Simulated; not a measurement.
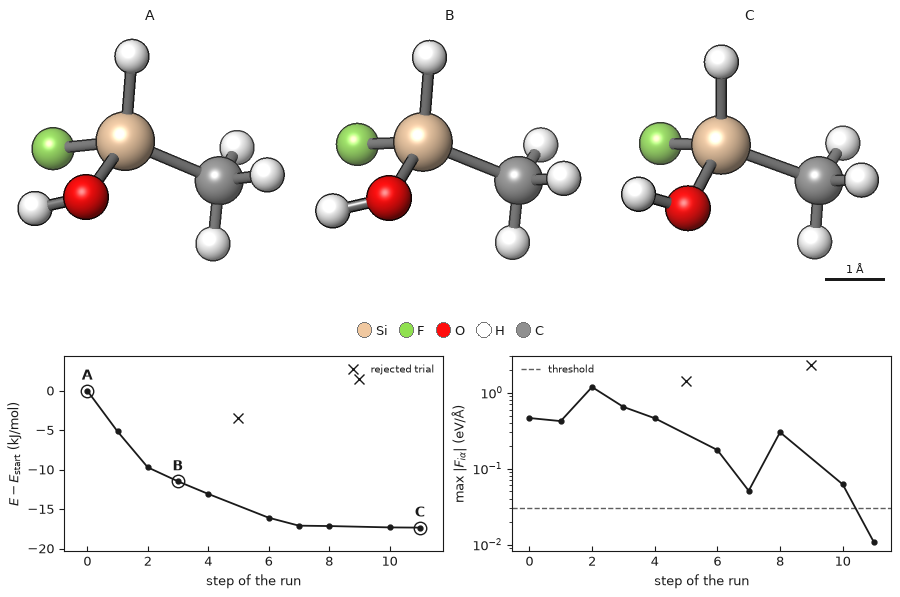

Frames of a relaxation of CH5FOSi, marked on the history of the run. The picture is a ball-and-stick view, seen at a tilt.

The run was meant to prepare an end point of a later path (reaction) calculation, from a guessed geometry; whether the relaxed structure still is that end point isn't judged here.

Level of theory: RKS PBE/def2-SVP. Set-up: no spin polarisation; force threshold 0.03 eV/Å; at most 50 steps.

What happens along the run?

The energy falls by 17.4 kJ/mol in 9 accepted moves (11 points after the start). Largest force component: 0.46 eV/Å at the start, 0.011 eV/Å at the end. The line search rejected the trial steps at points 5, 9 of the run, counted from 0. The atom that moves furthest after the best rigid fit is an H atom (0.68 Å). Largest moves by element: H 0.68 Å, F 0.34 Å, O 0.28 Å, Si 0.17 Å, C 0.01 Å. Among the contacts that change: F–Si 1.666 → 1.644 Å, O–Si 1.675 → 1.670 Å, C–H 1.112 → 1.108 Å. Bond angles that change, for instance: Si–O–H 99.8° → 115.8°, F–Si–O 98.4° → 109.5°, O–Si–C 113.7° → 107.2°. Among other motions, groups turn about O–Si by about 60°. From step 0 to 3: an H atom moves most (0.28 Å), energy −11.5 kJ/mol. From step 3 to 11: an H atom moves most (0.45 Å), energy −5.86 kJ/mol.

```json
{"step": "0", "E − E(0), kJ/mol": "0.00", "largest force component, eV/Å": "0.4634", "note": ""}
{"step": "1", "E − E(0), kJ/mol": "-5.17", "largest force component, eV/Å": "0.4221", "note": ""}
{"step": "2", "E − E(0), kJ/mol": "-9.72", "largest force component, eV/Å": "1.1856", "note": ""}
{"step": "3", "E − E(0), kJ/mol": "-11.49", "largest force component, eV/Å": "0.6495", "note": ""}
{"step": "4", "E − E(0), kJ/mol": "-13.08", "largest force component, eV/Å": "0.4607", "note": ""}
{"step": "5", "E − E(0), kJ/mol": "-3.46", "largest force component, eV/Å": "1.4278", "note": "rejected"}
{"step": "6", "E − E(0), kJ/mol": "-16.10", "largest force component, eV/Å": "0.1758", "note": ""}
{"step": "7", "E − E(0), kJ/mol": "-17.11", "largest force component, eV/Å": "0.0511", "note": ""}
{"step": "8", "E − E(0), kJ/mol": "-17.15", "largest force component, eV/Å": "0.3009", "note": ""}
{"step": "9", "E − E(0), kJ/mol": "1.42", "largest force component, eV/Å": "2.3371", "note": "rejected"}
{"step": "10", "E − E(0), kJ/mol": "-17.33", "largest force component, eV/Å": "0.0621", "note": ""}
{"step": "11", "E − E(0), kJ/mol": "-17.35", "largest force component, eV/Å": "0.0107", "note": ""}
```

The PBE/def2-SVP relaxation behind this (9 atoms in its input) needed 13 s on 2 threads of Intel Xeon Platinum 8375C (Ice Lake), with a peak memory of 0.15 GiB. Launch command: `dft run input.yaml --threads 2 --pin off --max-ram 3072MiB --backend cpu --events-out ev --progress --plain --runs-dir out`. The host was shared, so the time is rough. The program was a development build.
